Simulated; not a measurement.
Run report: CH₆NOSi, geometry relaxation (part 1 of 2)

The run: geometry relaxation of CH₆NOSi, multiplicity 2. Method and program: PBE0/def2-SVP, UKS.

Figures and captions count atoms from 1; the log counts them from 0 in places.

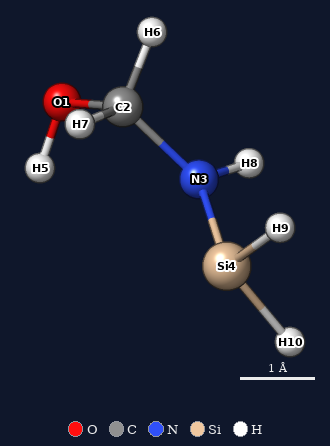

Figure 1. The starting structure (ball-and-stick view, seen at a tilt; atoms are numbered from 1 in the order of the input). Bond lengths as drawn: C–H 1.09 to 1.10 Å, C–N 1.43 Å, C–O 1.41 Å, H–N 1.01 Å, H–O 0.96 Å, H–Si 1.49 Å and N–Si 1.72 Å.

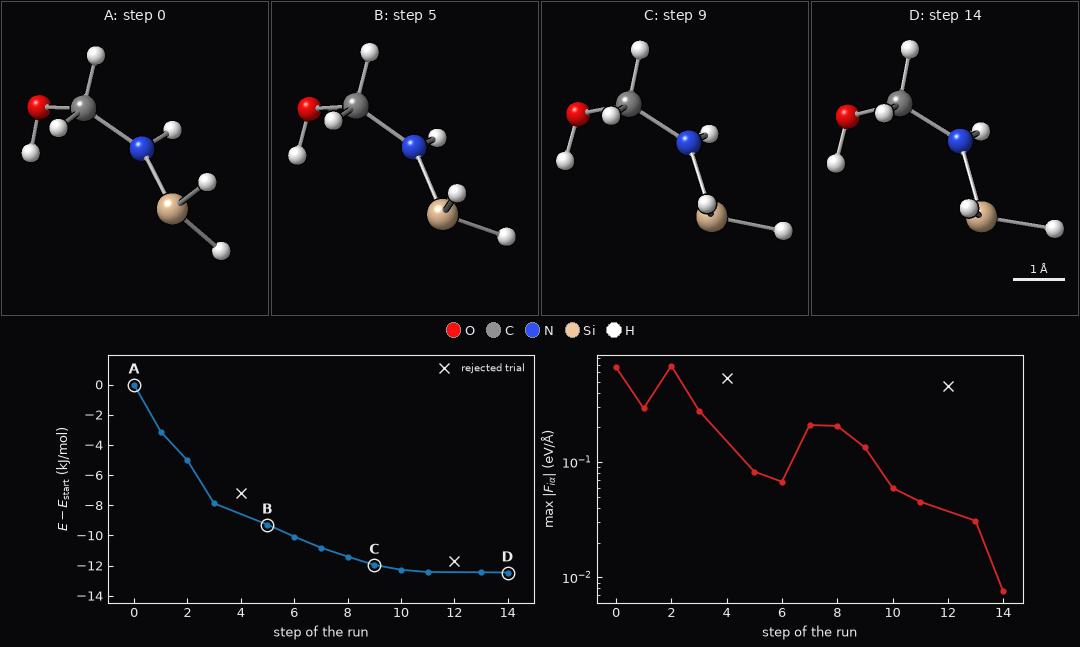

Figure 2. Frames of the relaxation (ball-and-stick view, seen at a tilt) above the curves, on which the letters mark them (the first geometry is step 0 here and step 1 in the log).

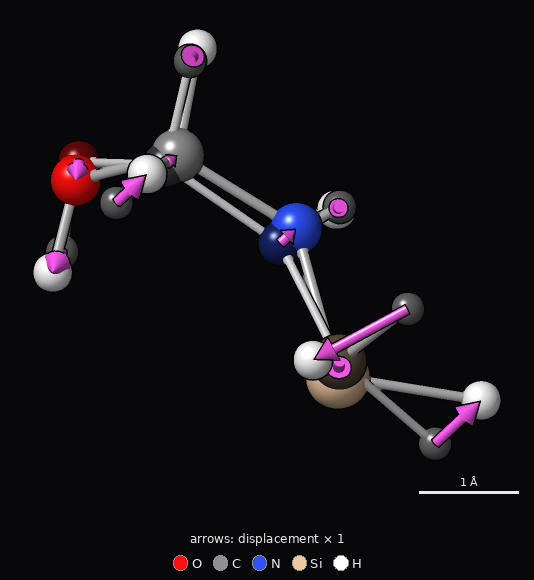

Figure 3. Start (faint) and end (solid) with the displacements as pink arrows, at true length (ball-and-stick view, seen at a tilt). The two geometries are laid on each other by the best rigid fit. After 14 geometry steps the energy has fallen by 12.5 kJ/mol. The largest force component goes from 0.66 to 0.0076 eV/Å. The line search rejected the trial steps at points 4, 12 (counted from 0) and went back. H9 moves most after the best rigid fit: 1.10 Å. Largest moves by element: H 1.10 Å, Si 0.36 Å, O 0.26 Å, N 0.23 Å, C 0.15 Å. Among the contacts that change: N3–Si4 1.720 → 1.744 Å, Si4–H10 1.485 → 1.500 Å, C2–H7 1.100 → 1.108 Å, N3–H8 1.009 → 1.017 Å. Among the angles that change: N3–Si4–H9 115.2° → 107.3°, H9–Si4–H10 107.9° → 110.8°, N3–C2–H6 112.6° → 109.9°. (Atoms are counted from 1 in the order of the input.)

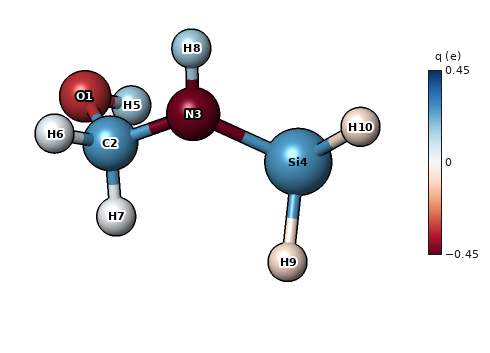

Figure 4. Mulliken charges, as the colour of each atom (ball-and-stick view, seen at a tilt; atoms are numbered from 1 in the order of the input). By element: O −0.32, C +0.26, N −0.43, Si +0.26 and H −0.07 to +0.16 e.

The input and output of the run follow.

### Input
```yaml
crystal:
  periodic: [false, false, false]
  atoms:
    - {symbol: O, position_ang: [-1.208000, 1.808500, -0.668400]}
    - {symbol: C, position_ang: [-0.009800, 1.197800, -0.260600]}
    - {symbol: "N", position_ang: [0.021500, -0.204300, -0.552200]}
    - {symbol: Si, position_ang: [0.472500, -1.425900, 0.571200]}
    - {symbol: H, position_ang: [-1.930700, 1.291100, -0.299300]}
    - {symbol: H, position_ang: [0.776900, 1.753100, -0.781300]}
    - {symbol: H, position_ang: [0.150800, 1.320600, 0.820400]}
    - {symbol: H, position_ang: [0.033200, -0.410500, -1.539700]}
    - {symbol: H, position_ang: [1.934400, -1.515500, 0.858100]}
    - {symbol: H, position_ang: [0.037100, -2.731600, 0.012700]}
basis:
  gaussian:
    orbitals: def2-SVP
magnetization:
  spin_polarized: true
  initial_magnetization: 1
hamiltonian:
  xc: pbe0
relax: {}
```

Launched with:
```bash
dft run in.yaml --threads 1 --pin off --max-ram 3480MiB --events-out events.jsonl --progress --plain --runs-dir runs
```

### The program's output
```
The last accepted step is kept in runs//last_step.txt (removed where the run ends without a failure and the disk answers)
Functional definition: PBE0
  name "PBE0"
  parameter a = 0.25
  parameter kappa = 0.804
  parameter beta = 0.06672455060314922
  exchange = (1 - a)*pbe_x(kappa = kappa, mu = beta*pi^2/3) + a*exact_x
  correlation = pbe_c(beta = beta)
972 factors; integrals over basis functions are off by at most 4.6e-4 eV
mean field evaluation 1: about -12528.0232 eV, gradient 3.7e1 eV
mean field evaluation 2: about -12519.2353 eV, gradient 5.7e1 eV
mean field evaluation 4: about -12533.5708 eV, gradient 3.3e0 eV
mean field evaluation 8: about -12533.6361 eV, gradient 9.0e-2 eV
mean field evaluation 16: about -12533.6362 eV, gradient 5.6e-5 eV
mean field -12533.63619759 eV, -460.6026346579 hartree, gradient 5.6e-5 eV, S^2 0.751830; 0 other end points of the search recorded, 0 dependent functions left out
the calculation of the forces begins
reference -12533.63622400 eV, -460.6026356282 hartree; 21, 20 occupied and 69, 70 virtual orbitals, 972 factors
relax step   1: F+E_penalty+E_count = -12533.63619759 eV  Δ(F+E_penalty+E_count) = +0.000e0 eV  max|allowed force component| = 6.644e-1 eV/Å  Δτ_max = 0.0000 Å  (28 SCF iters, accepted)
these checks for a lower state are left out or cut short: starts, cluster_reference, orbital_swaps, neighbouring_geometries, increment
972 factors; integrals over basis functions are off by at most 4.8e-4 eV
mean field -12533.66853006 eV, -460.6038228542 hartree, gradient 2.5e-5 eV, S^2 0.751882; 0 other end points of the search recorded, 0 dependent functions left out
[... from here on the field's lines of each further geometry are left out, up to the last ...]
relax step   2: F+E_penalty+E_count = -12533.66853006 eV  Δ(F+E_penalty+E_count) = -3.233e-2 eV  max|allowed force component| = 2.926e-1 eV/Å  Δτ_max = 0.0720 Å  (31 SCF iters, accepted)
relax step   3: F+E_penalty+E_count = -12533.68827062 eV  Δ(F+E_penalty+E_count) = -1.974e-2 eV  max|allowed force component| = 6.847e-1 eV/Å  Δτ_max = 0.1364 Å  (31 SCF iters, accepted)
relax step   4: F+E_penalty+E_count = -12533.71782331 eV  Δ(F+E_penalty+E_count) = -2.955e-2 eV  max|allowed force component| = 2.796e-1 eV/Å  Δτ_max = 0.2000 Å  (31 SCF iters, accepted)
relax step   5: F+E_penalty+E_count = -12533.71072621 eV  Δ(F+E_penalty+E_count) = +7.097e-3 eV  max|allowed force component| = 5.417e-1 eV/Å  Δτ_max = 0.2000 Å  (31 SCF iters, rejected (line search))
relax step   6: F+E_penalty+E_count = -12533.73240182 eV  Δ(F+E_penalty+E_count) = -1.458e-2 eV  max|allowed force component| = 8.268e-2 eV/Å  Δτ_max = 0.0973 Å  (31 SCF iters, accepted)
relax step   7: F+E_penalty+E_count = -12533.74060040 eV  Δ(F+E_penalty+E_count) = -8.199e-3 eV  max|allowed force component| = 6.743e-2 eV/Å  Δτ_max = 0.0988 Å  (29 SCF iters, accepted)
relax step   8: F+E_penalty+E_count = -12533.74823217 eV  Δ(F+E_penalty+E_count) = -7.632e-3 eV  max|allowed force component| = 2.095e-1 eV/Å  Δτ_max = 0.1452 Å  (32 SCF iters, accepted)
relax step   9: F+E_penalty+E_count = -12533.75434042 eV  Δ(F+E_penalty+E_count) = -6.108e-3 eV  max|allowed force component| = 2.060e-1 eV/Å  Δτ_max = 0.1930 Å  (30 SCF iters, accepted)
relax step  10: F+E_penalty+E_count = -12533.76004234 eV  Δ(F+E_penalty+E_count) = -5.702e-3 eV  max|allowed force component| = 1.340e-1 eV/Å  Δτ_max = 0.0221 Å  (30 SCF iters, accepted)
relax step  11: F+E_penalty+E_count = -12533.76340666 eV  Δ(F+E_penalty+E_count) = -3.364e-3 eV  max|allowed force component| = 5.969e-2 eV/Å  Δτ_max = 0.0592 Å  (28 SCF iters, accepted)
relax step  12: F+E_penalty+E_count = -12533.76497081 eV  Δ(F+E_penalty+E_count) = -1.564e-3 eV  max|allowed force component| = 4.531e-2 eV/Å  Δτ_max = 0.0830 Å  (28 SCF iters, accepted)
relax step  13: F+E_penalty+E_count = -12533.75722748 eV  Δ(F+E_penalty+E_count) = +7.743e-3 eV  max|allowed force component| = 4.572e-1 eV/Å  Δτ_max = 0.0190 Å  (28 SCF iters, rejected (line search))
relax step  14: F+E_penalty+E_count = -12533.76512133 eV  Δ(F+E_penalty+E_count) = -1.505e-4 eV  max|allowed force component| = 3.095e-2 eV/Å  Δτ_max = 0.0095 Å  (26 SCF iters, accepted)
the calculation of the forces begins
reference -12533.76532654 eV, -460.6073800590 hartree; 21, 20 occupied and 69, 70 virtual orbitals, 972 factors
relax step  15: F+E_penalty+E_count = -12533.76530074 eV  Δ(F+E_penalty+E_count) = -1.794e-4 eV  max|allowed force component| = 7.554e-3 eV/Å  Δτ_max = 0.0357 Å  (28 SCF iters, accepted)
972 factors; integrals over basis functions are off by at most 4.6e-4 eV
mean field -12533.76530074 eV, -460.6073791111 hartree, gradient 5.1e-5 eV, S^2 0.752430; 1 other end points of the search recorded, 0 dependent functions left out
the calculation of the forces begins
reference -12533.76532654 eV, -460.6073800590 hartree; 21, 20 occupied and 69, 70 virtual orbitals, 972 factors
Total energy: -12533.76532654 eV, -460.6073800590 hartree
Atom 0 at    -1.207358     1.710570    -0.411865 Å, force     0.002737    -0.007246     0.002109 eV/Å
Atom 1 at     0.082440     1.172844    -0.387917 Å, force    -0.002037     0.007554     0.004100 eV/Å
Atom 2 at     0.157132    -0.221440    -0.721780 Å, force    -0.002175     0.001344     0.001412 eV/Å
Atom 3 at     0.170251    -1.531565     0.428858 Å, force     0.007471    -0.003642     0.002380 eV/Å
Atom 4 at    -1.734272     1.242370     0.246416 Å, force     0.002899     0.002295    -0.004044 eV/Å
Atom 5 at     0.657907     1.764453    -1.119141 Å, force    -0.000955    -0.000197     0.000517 eV/Å
Atom 6 at     0.569140     1.305277     0.598617 Å, force     0.000080    -0.000086    -0.001729 eV/Å
Atom 7 at    -0.182927    -0.421039    -1.659221 Å, force    -0.001405     0.000449    -0.002884 eV/Å
Atom 8 at     1.163940    -1.175693     1.498295 Å, force    -0.005256    -0.001001    -0.005418 eV/Å
Atom 9 at     0.601647    -2.762479    -0.311362 Å, force    -0.001359     0.000530     0.003557 eV/Å
Dipole moment:    -0.009401    -0.076815    -0.003798 e Å
```

### Trajectory as extended XYZ (Å, eV, eV/Å), 15 frames, from step=1 to step=15
```
10
Properties=species:S:1:pos:R:3:forces:R:3 step=1 energy=-12533.63620
O    -1.2080    1.8085   -0.6684    0.2984  -0.0199  -0.0460
C    -0.0098    1.1978   -0.2606   -0.6644   0.0818  -0.2476
N     0.0215   -0.2043   -0.5522    0.1016   0.3794   0.1406
Si    0.4725   -1.4259    0.5712   -0.0368  -0.2648   0.1992
H    -1.9307    1.2911   -0.2993   -0.0541  -0.0752   0.0802
H     0.7769    1.7531   -0.7813    0.2541   0.1375  -0.1294
H     0.1508    1.3206    0.8204    0.1162   0.0065   0.2965
H     0.0332   -0.4105   -1.5397   -0.1665  -0.0990  -0.3642
H     1.9344   -1.5155    0.8581    0.2164   0.0379   0.1664
H     0.0371   -2.7316    0.0127   -0.0649  -0.1841  -0.0957
10
Properties=species:S:1:pos:R:3:forces:R:3 step=2 energy=-12533.66853
O    -1.2048    1.8082   -0.6694    0.1604  -0.0834   0.0001
C    -0.0058    1.2060   -0.2654   -0.2926   0.0989  -0.1376
N     0.0344   -0.1981   -0.5548    0.1012   0.0694  -0.1707
Si    0.4766   -1.4441    0.5584   -0.0570  -0.1315   0.2106
H    -1.9228    1.2872   -0.2918   -0.0137  -0.0108   0.0472
H     0.7824    1.7655   -0.7932    0.0906   0.0355  -0.0369
H     0.1688    1.3292    0.8203    0.0571  -0.0128   0.0830
H    -0.0376   -0.4141   -1.5475   -0.0943   0.0288   0.0784
H     1.9342   -1.5034    0.9291   -0.0083   0.0149   0.0082
H     0.0523   -2.7530   -0.0249    0.0567  -0.0090  -0.0823
```

The run behind this (10 atoms in its input) needed 86 s on one thread of Arm Neoverse V1. The host was shared, and the program was a development build.
